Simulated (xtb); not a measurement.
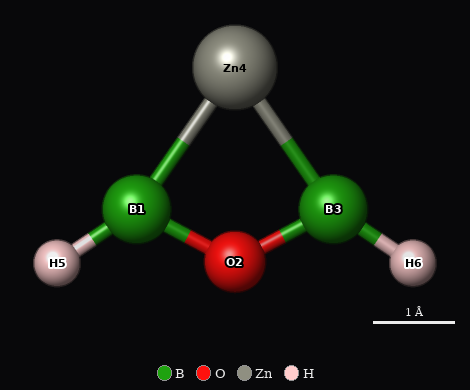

*The structure as given in the input (ball-and-stick view, seen on its broad side; atoms are numbered from 1 in the order of the input). Sticks mark near contacts.*

Bond lengths as drawn: B–H 1.20 Å, B–O 1.39 Å and B–Zn 2.15 Å.

Run report: ZnB$_{2}$H$_{2}$O, energy and gradient calculation

ZnB$_{2}$H$_{2}$O, computed with GFN-FF (xtb 6.7.1).

The geometry comes from this level: PBE0-D4/def2-TZVP.

**Input file (in.coord)**
```
$coord angs
    -0.6272000     0.5421000    -0.8975000  B
     0.2859000     0.5148000     0.1464000  O
     0.6065000    -0.6291000     0.8627000  B
    -0.8111000    -1.5523000    -0.4601000  Zn
    -0.8224000     1.5901000    -1.4418000  H
     1.4104000    -0.5295000     1.7439000  H
$end
```

Launch command:
```bash
xtb in.coord --gff --grad > in.out 2> xtb.err
```

**The program's output**
```
* xtb version 6.7.1
   ID    Z sym.   atoms
    1    5 B      1, 3
    2    8 O      2
    3   30 Zn     4
    4    1 H      5, 6

           -------------------------------------------------
          |                Calculation Setup                |
           -------------------------------------------------

          program call               : xtb in.coord --gff --grad
          coordinate file            : in.coord
          omp threads                :                     1

          ==================== Thresholds ====================
          CN  :   150.00000
          rep :   500.00000
          disp:  2500.00000
          HB1 :   250.00000
          HB2 :   450.00000

          Pauling EN used:
          Z : 1  EN :  2.20
          Z : 5  EN :  2.04
          Z : 8  EN :  3.44
          Z :30  EN :  1.65
          electric field strengths (au): 0.000

           -------------------------------------------------
          |           Force Field Initialization            |
           -------------------------------------------------

          distances ...
          ----------------------------------------
          generating topology and atomic info file ...
          pair mat ...
          computing topology distances matrix with Floyd-Warshall algo ...
          making topology EEQ charges ...
          #fragments for EEQ constrain: 1
          ----------------------------------------
          generating topology and atomic info file ...
          pair mat ...
          computing topology distances matrix with Floyd-Warshall algo ...
          making topology EEQ charges ...
          #fragments for EEQ constrain: 1
          rings ...
          # BATM   8
          # H in HB   2

  atom   neighbors  erfCN metchar sp-hybrid imet pi  qest     coordinates
    1  B       3    2.72   0.05         2    0    1   0.049   -1.185236    1.024421   -1.696029
    2  O       2    2.18   0.00         3    0    1  -0.330    0.540273    0.972831    0.276656
    3  B       3    2.72   0.05         2    0    1   0.049    1.146119   -1.188827    1.630267
    4  Zn      2    2.04   0.65         2    2    0   0.141   -1.532757   -2.933422   -0.869463
    5  H       1    0.95   0.02         0    0    0   0.046   -1.554111    3.004854   -2.724607
    6  H       1    0.95   0.02         0    0    0   0.046    2.665270   -1.000610    3.295493

          #atoms :   6
          #bonds :   6
          #angl  :   8
          #tors  :   10
          #nmol  :   1
          #optfrag :   1
           -------------------------------------------------
          |                   G F N - F F                   |
          |          A general generic force-field          |
          |                  Version 1.0.3                  |
           -------------------------------------------------
          Number of HB bonds (bound hydrogen)     0
          Number of HB bonds (unbound hydrogen)   0
          Number of XB bonds                      0

 E+G (total)                   0 d,  0 h,  0 min,  0.000 sec
 distance/D3 list               ...        0 min,  0.000 sec (  1.129%)
 non bonded repulsion           ...        0 min,  0.000 sec ( 17.780%)
 dCN                            ...        0 min,  0.000 sec (  4.379%)
 EEQ energy and q               ...        0 min,  0.000 sec ( 11.360%)
 D3                             ...        0 min,  0.000 sec ( 14.770%)
 EEQ gradient                   ...        0 min,  0.000 sec (  3.197%)
 bonds                          ...        0 min,  0.000 sec (  8.377%)
 bend and torsion               ...        0 min,  0.000 sec ( 15.322%)
 bonded ATM                     ...        0 min,  0.000 sec (  4.559%)
 HB/XB (incl list setup)        ...        0 min,  0.000 sec ( 10.855%)

         :::::::::::::::::::::::::::::::::::::::::::::::::::::
         ::                     SUMMARY                     ::
         :::::::::::::::::::::::::::::::::::::::::::::::::::::
         :: total energy              -0.537574727507 Eh    ::
         :: gradient norm              0.047386186178 Eh/a0 ::
         ::.................................................::
         :: bond energy               -0.522584250816 Eh    ::
         :: angle energy               0.007107004823 Eh    ::
         :: torsion energy             0.000459486130 Eh    ::
         :: repulsion energy           0.019438945039 Eh    ::
         :: electrostat energy        -0.040043775470 Eh    ::
         :: dispersion energy         -0.001992876094 Eh    ::
         :: HB energy                  0.000000000000 Eh    ::
         :: XB energy                  0.000000000000 Eh    ::
         :: bonded atm energy          0.000040738881 Eh    ::
         :: external energy            0.000000000000 Eh    ::
         :: add. restraining           0.000000000000 Eh    ::
         :: total charge              -0.000000000000 e     ::
         :::::::::::::::::::::::::::::::::::::::::::::::::::::

           -------------------------------------------------
          |                Property Printout                |
           -------------------------------------------------

molecular dipole:
                 x           y           z       tot (Debye)
 q only:       -0.241      -0.454      -0.133       1.350

           -------------------------------------------------
          | TOTAL ENERGY               -0.537574727507 Eh   |
          | GRADIENT NORM               0.047386186178 Eh/α |
           -------------------------------------------------
########################################################################
[WARNING] Runtime exception occurred
-1- gfnff_setup: Could not read topology file.
########################################################################

------------------------------------------------------------------------
------------------------------------------------------------------------
 total:
 *  cpu-time:     0 d,  0 h,  0 min,  0.002 sec
 * ratio c/w:     0.999 speedup
 SCF:
 *  cpu-time:     0 d,  0 h,  0 min,  0.000 sec
 * ratio c/w:     0.994 speedup
```

**Key numbers**

| quantity | value |
| --- | --- |
| outcome | converged |
| total energy | −0.537575 hartree |
| dispersion energy | −0.001993 hartree |
| largest force | 1.644 eV/Å |
| dipole moment | 1.35 D |
| hardware | 1 thread of Intel Xeon (Granite Rapids), 96 GiB of memory available, shared host |
| peak memory | 0.073 GiB |
